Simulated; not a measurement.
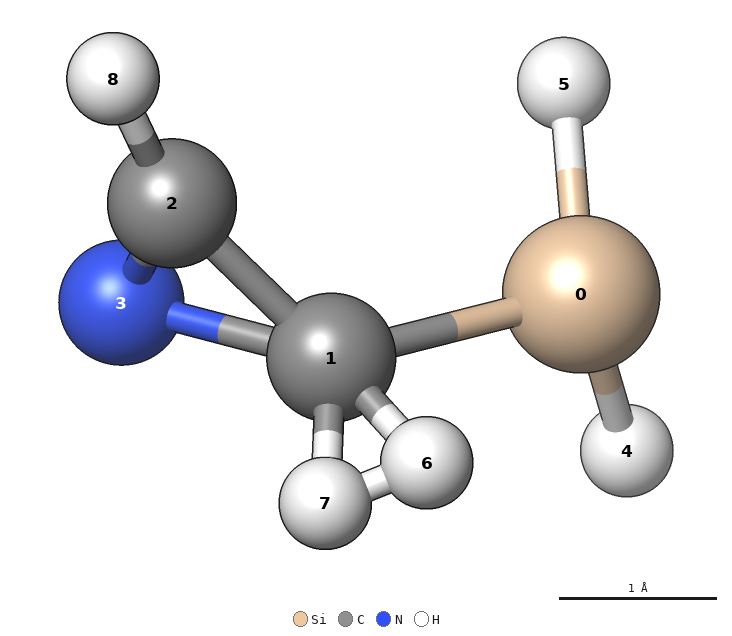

Starting geometry of the run. Atoms are numbered from 0, in the order of the input.

Input file:

```yaml
crystal:
  periodic: [false, false, false]
  atoms:
    - {symbol: Si, position_ang: [-0.505296, 1.165060, 0.181113]}
    - {symbol: C, position_ang: [0.211261, -0.389067, -0.569762]}
    - {symbol: C, position_ang: [0.732392, -1.493797, 0.217683]}
    - {symbol: N, position_ang: [-0.414290, -1.762714, -0.173730]}
    - {symbol: H, position_ang: [-1.773188, 1.543804, -0.496741]}
    - {symbol: H, position_ang: [-0.765678, 0.928354, 1.625129]}
    - {symbol: H, position_ang: [0.584206, 0.283014, -1.299706]}
    - {symbol: H, position_ang: [0.526802, -0.340091, -1.612779]}
    - {symbol: H, position_ang: [1.529055, -1.940822, 0.798958]}
basis:
  gaussian: {orbitals: def2-SVP}
hamiltonian: {xc: pbe, dispersion: d4}
relax: {f_tol: 0.03, max_steps: 250}
```

Command:

```sh
dft run in.yaml --threads 2 --pin off --events-out ev --progress --plain --max-ram 4352MiB
```

Output (its end):

```
mean field -11506.58195125 eV, -422.8590872670 hartree, gradient 1.5e-5 eV, S^2 0.000000; 1 other end points of the search recorded, 0 dependent functions left out
the calculation of the forces begins
reference -11506.58198433 eV, -422.8590884828 hartree; 19, 19 occupied and 66, 66 virtual orbitals, 974 factors
Total energy: -11506.74870690 eV, -422.8652154240 hartree
Atom 0 at    -0.381637     1.010684    -0.070891 Å, force    -0.002857     0.000935     0.005750 eV/Å
Atom 1 at     0.132363    -0.704820    -0.677825 Å, force    -0.004184     0.000474    -0.014044 eV/Å
Atom 2 at     0.664004    -1.757734     0.190326 Å, force     0.001329     0.001373     0.004933 eV/Å
Atom 3 at    -0.559967    -1.972005    -0.029067 Å, force     0.004481    -0.004330     0.003941 eV/Å
Atom 4 at    -1.729276     1.391830    -0.622007 Å, force    -0.002478    -0.001437    -0.002245 eV/Å
Atom 5 at    -0.441521     1.006716     1.432483 Å, force     0.001071     0.001923    -0.002499 eV/Å
Atom 6 at     0.620738     2.038369    -0.528207 Å, force     0.005727     0.002215     0.003121 eV/Å
Atom 7 at     0.317025    -0.808882    -1.767353 Å, force    -0.001864     0.001612    -0.000075 eV/Å
Atom 8 at     1.503533    -2.210415     0.742707 Å, force    -0.001225    -0.002765     0.001118 eV/Å
Dipole moment:     0.412780    -0.000202     0.010873 e Å
```

The run behind this (9 atoms in its input) took 23 s of wall time on 2 threads of Arm Neoverse V2. The host was shared, and the program was a development build.
